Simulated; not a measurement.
**Residual resistivity of an alloy: Al(111) with 4 layers of random Al-Mo, 2x2**

How strongly does chemical disorder scatter in Al(111) with 4 layers of random Al-Mo, 2x2?

Main program and level: unnamed code; plane-wave DFT, PBE, PAW files; ballistic transport by layer matching (Landauer), zero bias; PAW set soft_1.

### Step 1. Set-up

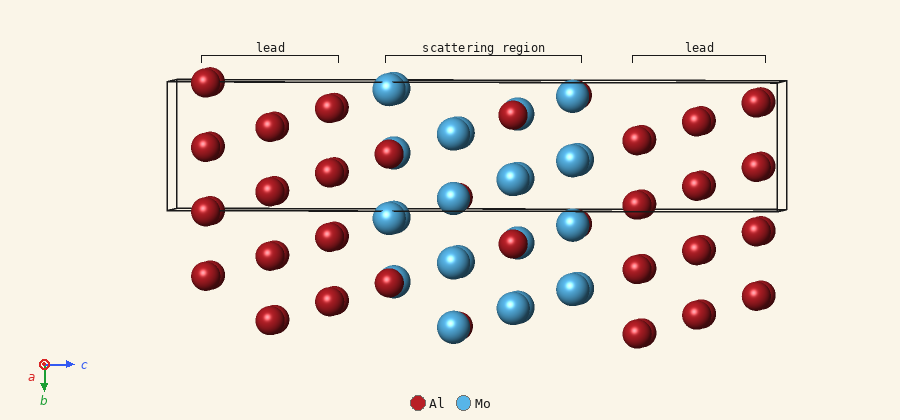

The cell as given, from the side, with the c axis across the page (aluminium red, molybdenum blue). 1×2×1 cells are drawn.

The cell holds 40 atoms: 28 Al and 12 Mo. Cell: a = 5.725 Å, b = 5.725 Å, c = 23.429 Å, α = 93.5°, β = 86.5°, γ = 120.0°. It derives from Al. Regions: lead, 24 atoms (24 Al); scattering region, 16 atoms (12 Mo and 4 Al). The structure is stacked along c, and the current runs across the ab planes.

### Step 2. With 4 alloy layers

In 4 layers a share of 0.75 of the sites is given to Mo at random. The layers about the cell's end stay perfect and serve as the lead. Disorder leaves little or no symmetry, which makes such runs dear. Energies from -0.05 to 0.05 eV in steps of 0.05 eV are too few for the program's thermal sum, so it prints no conductance; for a metal the transmission near the Fermi level serves, at a fraction of the cost.

Input file input.yaml:

```yaml
crystal:
  lattice:
    - [5.7246940741, 0.0, 0.0]
    - [-2.862347037, 4.957730497, 0.0]
    - [1.4311735185, -0.8262884162, 23.3709656917]
  atoms:
    - { symbol: Al, position: [0.9916666667, 0.0083333333, 0.05] }
    - { symbol: Al, position: [0.9916666667, 0.5083333333, 0.05] }
    - { symbol: Al, position: [0.4916666667, 0.0083333333, 0.05] }
    - { symbol: Al, position: [0.4916666667, 0.5083333333, 0.05] }
    - { symbol: Al, position: [0.1416666667, 0.3583333333, 0.15] }
    - { symbol: Al, position: [0.1416666667, 0.8583333333, 0.15] }
    - { symbol: Al, position: [0.6416666667, 0.3583333333, 0.15] }
    - { symbol: Al, position: [0.6416666667, 0.8583333333, 0.15] }
    - { symbol: Al, position: [0.2916666667, 0.2083333333, 0.25] }
    - { symbol: Al, position: [0.2916666667, 0.7083333333, 0.25] }
    - { symbol: Al, position: [0.7916666667, 0.2083333333, 0.25] }
    - { symbol: Al, position: [0.7916666667, 0.7083333333, 0.25] }
    - { symbol: Mo, position: [0.9416666667, 0.0583333333, 0.35] }
    - { symbol: Al, position: [0.9416666667, 0.5583333333, 0.35] }
    - { symbol: Mo, position: [0.4416666667, 0.0583333333, 0.35] }
    - { symbol: Mo, position: [0.4416666667, 0.5583333333, 0.35] }
    - { symbol: Mo, position: [0.0916666667, 0.4083333333, 0.45] }
    - { symbol: Al, position: [0.0916666667, 0.9083333333, 0.45] }
    - { symbol: Mo, position: [0.5916666667, 0.4083333333, 0.45] }
    - { symbol: Mo, position: [0.5916666667, 0.9083333333, 0.45] }
    - { symbol: Mo, position: [0.2416666667, 0.2583333333, 0.55] }
    - { symbol: Mo, position: [0.2416666667, 0.7583333333, 0.55] }
    - { symbol: Al, position: [0.7416666667, 0.2583333333, 0.55] }
    - { symbol: Mo, position: [0.7416666667, 0.7583333333, 0.55] }
    - { symbol: Mo, position: [0.8916666667, 0.1083333333, 0.65] }
    - { symbol: Mo, position: [0.8916666667, 0.6083333333, 0.65] }
    - { symbol: Al, position: [0.3916666667, 0.1083333333, 0.65] }
    - { symbol: Mo, position: [0.3916666667, 0.6083333333, 0.65] }
    - { symbol: Al, position: [0.0416666667, 0.4583333333, 0.75] }
    - { symbol: Al, position: [0.0416666667, 0.9583333333, 0.75] }
    - { symbol: Al, position: [0.5416666667, 0.4583333333, 0.75] }
    - { symbol: Al, position: [0.5416666667, 0.9583333333, 0.75] }
    - { symbol: Al, position: [0.1916666667, 0.3083333333, 0.85] }
    - { symbol: Al, position: [0.1916666667, 0.8083333333, 0.85] }
    - { symbol: Al, position: [0.6916666667, 0.3083333333, 0.85] }
    - { symbol: Al, position: [0.6916666667, 0.8083333333, 0.85] }
    - { symbol: Al, position: [0.8416666667, 0.1583333333, 0.95] }
    - { symbol: Al, position: [0.8416666667, 0.6583333333, 0.95] }
    - { symbol: Al, position: [0.3416666667, 0.1583333333, 0.95] }
    - { symbol: Al, position: [0.3416666667, 0.6583333333, 0.95] }
kpoints:
  mp_grid: { grid: [5, 5, 1] }
hamiltonian:
  xc: pbe
  pseudopotentials: { kind: paw, paw: { folder: soft_1 } }
scf:
  occupations: { method: fermi_dirac, width: 0.1 }
output:
  transmission:
    leads: [[0, 4]]
    kmesh: [10, 10]
    e_range: [-0.05, 0.05]
    de: 0.05
  write_potential: true
  write_density: true
  volumetric_format: npy
```

The run is started by

```sh
dft run input.yaml --threads 4 --pin off --max-ram 15360MiB --backend cpu --events-out ev --progress --plain --runs-dir out
```

Numbers of over 12 decimals in the logs are rounded to 6 here.

The program printed:

```text
Engine: dft, aarch64-unknown-linux-gnu
Pseudopotentials: kind: paw
Pseudopotential: Al, paw, valence charge 3, recommended cutoff 420 eV (normal), soft_1/Al.paw
Pseudopotential: Mo, paw, valence charge 14, recommended cutoff 420 eV (normal), soft_1/Mo.paw
Functional definition: PBE
  parameter kappa = 0.804
  parameter beta = 0.066725
  exchange = pbe_x(kappa = kappa, mu = beta*pi^2/3)
  correlation = pbe_c(beta = beta)
Crystal: 40 atoms, lattice volume = 663.303 Å³
Basis set: ecut = 420 eV, 13043 PW (Γ)
Bands: 166, of which v1, the nominal top of the filled ones, is band 126 counted from 1 (125 counted from 0)
Symmetry: 2 space group operations
Space group: C2 (ITA 5), of the structure as read, at distance tolerance 8.7e-5 Å
k-points: 9 of 25 (time reversal used)
Non-local potential: Al, projectors of the file, l = 0: 2, l = 1: 2, l = 2: 1
Non-local potential: Mo, projectors of the file, l = 0: 3, l = 1: 2, l = 2: 2, l = 3: 1
PAW form: soft (Blöchl's): semilocal exchange-correlation on the pseudo side does not see the compensation charge
PAW one-centre angular grid: Al, 110 points (default); XC on 64 Gauss nodes
PAW one-centre angular grid: Mo, 590 points (default); XC on 64 Gauss nodes
Initial density: superposition of atomic densities (chi_scale 0.1, normalization cell, long waves of neutral atoms (reshape's long-wave potential 9.78 eV rms, cloud 2.75 Å wide))
Initial wavefunctions: pseudopotential atomic-orbital guess
Functional: x = pbe(κ = 0.804, μ = 0.219515), c = pbe(β = 0.066725)
SCF iter   1: F=—  HF=-74542.563848 eV  |F-HF|=—  |Δ(HF+E_count)|=         —  Δρ=9.20e-2  dr2=4.81e2  ethr=3.10e-3  ⟨swp⟩=6.2  Hψ=6041  notcnv=0
preconditioner: auto → Kerker (q_TF=auto, 2.322 Å⁻¹)  [metal: Δε(μ)=0.006 eV  Ē_g=5.398 eV  σ=0.100 eV  W_gap=0.01  n_scr=138 (ndim 8)  ℏωp=18.0 eV  f_vac=0.000  D(μ)=25.40/eV (n_scr^D=212)]
SCF iter   2: F=—  HF=-74526.279380 eV  |F-HF|=—  |Δ(HF+E_count)|=    1.63e1  Δρ=4.56e-2  dr2=8.43e1  ethr=3.10e-3  ⟨swp⟩=3.0  Hψ=3343  notcnv=0  defer=8
SCF iter   3: F=—  HF=-74522.068231 eV  |F-HF|=—  |Δ(HF+E_count)|=    4.21e0  Δρ=7.94e-3  dr2=4.07e0  ethr=3.10e-3  ⟨swp⟩=5.7  Hψ=4833  notcnv=0  defer=3
SCF iter   4: F=—  HF=-74522.002061 eV  |F-HF|=—  |Δ(HF+E_count)|=   6.62e-2  Δρ=3.69e-3  dr2=1.86e-1  ethr=1.62e-3  ⟨swp⟩=1.3  Hψ=1544  notcnv=0  defer=3
SCF iter   5: F=—  HF=-74521.975565 eV  |F-HF|=—  |Δ(HF+E_count)|=   2.65e-2  Δρ=7.72e-4  dr2=7.61e-3  ethr=7.37e-5  ⟨swp⟩=2.1  Hψ=2465  notcnv=0  defer=3
SCF iter   6: F=—  HF=-74521.974357 eV  |F-HF|=—  |Δ(HF+E_count)|=   1.21e-3  Δρ=1.50e-4  dr2=6.89e-4  ethr=3.02e-6  ⟨swp⟩=1.0  Hψ=1491  notcnv=0  defer=3
SCF iter   7: F=—  HF=-74521.974325 eV  |F-HF|=—  |Δ(HF+E_count)|=   3.25e-5  Δρ=2.79e-5  dr2=4.28e-5  ethr=2.74e-7  ⟨swp⟩=1.1  Hψ=1517  notcnv=0  defer=3
SCF iter   8: F=—  HF=-74521.974471 eV  |F-HF|=—  |Δ(HF+E_count)|=   1.46e-4  Δρ=3.85e-6  dr2=4.37e-7  ethr=1.70e-8  ⟨swp⟩=2.0  Hψ=1579  notcnv=0  defer=3
SCF iter   9: F=-74521.974471 eV  HF=-74521.974471 eV  |F-HF|=3.62e-8  |Δ(HF+E_count)|=   8.48e-8  Δρ=1.07e-6  dr2=3.94e-8  ethr=3.97e-11  ⟨swp⟩=8.9  Hψ=4362  notcnv=0
SCF 1 converged in 9 iterations: F = -74521.974471 eV  dr2 = 3.94e-8
  greatest PAW one-centre occupation: 0.999 electrons in one spin orbital (limit 2), on the Mo atom at site 23 (counted from 0), in its partial waves of l = 0
transmission: 178 of 1768 steps passed
transmission: 354 of 1768 steps passed
[...]
transmission: 1768 of 1768 steps passed
SCF converged after 9 iterations
Free energy (F): -74521.974471 eV
Harris-Foulkes:  -74521.974471 eV  (|F-HF|=3.62e-8)
Internal energy: -74521.139291 eV  (E = F + TS)
E sigma→0 (E₀):  -74521.556881 eV
Entropy (-TS):   -0.835180 eV (-20.879 meV/atom)
Fermi energy:    11.322928 eV
--- Per-component energies (eV) ---
  E_band       = -1661.345465
  E_kinetic    = 5664.334497
  E_local      = -92891.668852  (includes V_loc(G=0)·N_el)
  E_nonlocal   = 2064.613857
  E_hartree    = 44474.898796
  E_xc         = -3156.339262
  E_vxc        = -3434.924394  (∫ρ·V_xc dr)
  E_paw        = -51685.301715  (= ΣΔE_a)
  E_vpaw       = -2013.559908  (= ΣTr[D̂ρ^β])
  E_aug_tail   = 0.000553  (compensation charges beyond the density's cutoff)
  E_ewald      = 21008.322833
  E_smearing   = -0.835180  (= −TS)
  E_closure    = 0.000000  (closes the sum)
  Σ components = -74521.974471   (vs F -74521.974471, Δ=0.00e0)
--- Band table (eV; the first three rows and the last of 9) ---
  k-point 0: bands = [... 122 lower, 10.9782, 10.9923, 11.3451, 11.3663, 11.4660, 11.5265, 11.5408, 11.5457, ... 36 higher]
  k-point 1: bands = [... 122 lower, 10.9503, 10.9946, 11.1245, 11.2070, 11.3041, 11.3911, 11.4351, 11.5284, ... 36 higher]
  k-point 2: bands = [... 122 lower, 11.1079, 11.2785, 11.3722, 11.4445, 11.4786, 11.5300, 11.5716, 11.6062, ... 36 higher]
  k-point 8: bands = [... 122 lower, 11.0530, 11.2429, 11.3409, 11.3691, 11.4311, 11.5267, 11.5389, 11.5484, ... 36 higher]
--- Transmission ---
  basis      : 253 plane waves across, 34 finite elements along
  points     : 52, standing for a mesh of 10 x 10
  energies   : 3 from -0.050000 to 0.050000 eV about the Fermi level, 0.050000 eV apart; the leads are filled to 0.000000 eV, and channels, transmission and decay are at 0.000000 eV
  crystal 0  : Al4, at the sites [0, 4], period 2.3371 Å, over 14.02 Å; its Hamiltonian steps by up to 37.9 meV: too much for a lead, lay more layers or, if its atoms are ordered, name the step of that order
    offset         : up to 0.0000 Å between an atom of the period and one for which it stands
    channels       : 5.590000e0 a spin
    conductance    : none, the energies end too early or step too widely for 300 K: set another output.transmission.e_range or a lower de, or, where they end at an eighth of basis.ecutwfc, a higher one
  junction   : crystal 0 to crystal 0, 0.70 to 21.73 Å
    transmission   : 1.482924e0 a spin
    conductance    : none, the energies end too early or step too widely for 300 K: set another output.transmission.e_range or a lower de, or, where they end at an eighth of basis.ecutwfc, a higher one
```

The job ended after 5.5 min (4 threads of Arm Neoverse V2, shared host; peak memory 2.5 GiB).

Reading the cycles: dr2 is the Hartree energy of the density residual (eV), the measure of convergence; HF is the Harris–Foulkes estimate of the energy, which meets the free energy F at convergence.

Numbers from this step:

```
free energy                                         : -74521.9745 eV
energy at zero smearing                             : -74521.5569 eV
Fermi energy                                        : 11.32 eV
cell area                                           : 28.38 Å²
transmission at the Fermi level (a spin, zone mean) : 1.483
channels of the lower lead                          : 5.59
potential step in the lower lead                    : 37.9 meV
```

Per spin. Table of transmission, zone mean by energy, zero at the Fermi level:

```csv
energy (eV),"transmission, zone mean"
-0.0500,1.46
0.0000,1.48
0.0500,1.53
```

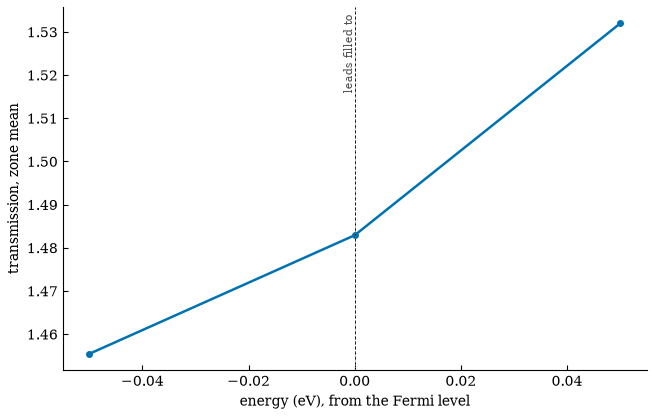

Transmission, zone mean against energy.

Per spin. Open channels, zone mean, lower lead against energy, zero at the Fermi level:

```csv
energy (eV),"open channels, zone mean, lower lead"
-0.0500,5.41
0.0000,5.59
0.0500,5.59
```

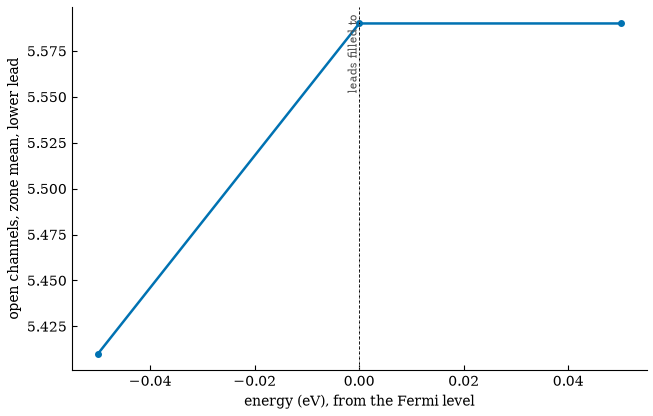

Open channels, zone mean, lower lead against energy.

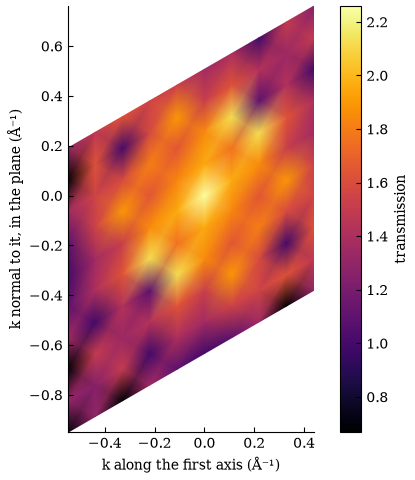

Transmission over k1 and k2. At 0.0000 eV from the Fermi level.

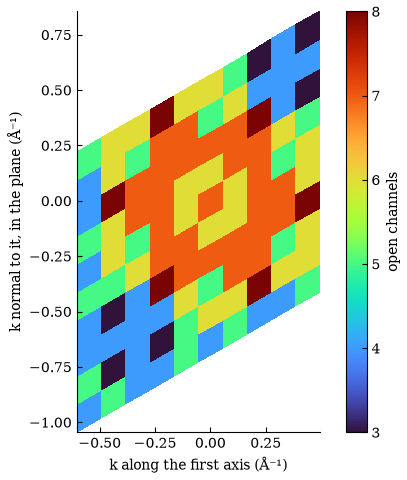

Open channels over k1 and k2. At 0.0000 eV from the Fermi level.

Over the solved energies the transmission per spin lies between 1.46 and 1.53, out of 5.53 channels of the lead on average (up to 5.59). The log calls the step of a lead's potential too much.

[end of part 1 of 2]

[Logs are printed without paths, hosts, clocks, repeated set-up lines and the standing remarks that a program may print on its own settings, such as how far it seeks lower states.]

[Hosts, paths, dates, database ids (printed as entryN), source tags and the programs' standing remarks are cut or masked in the printed files.]
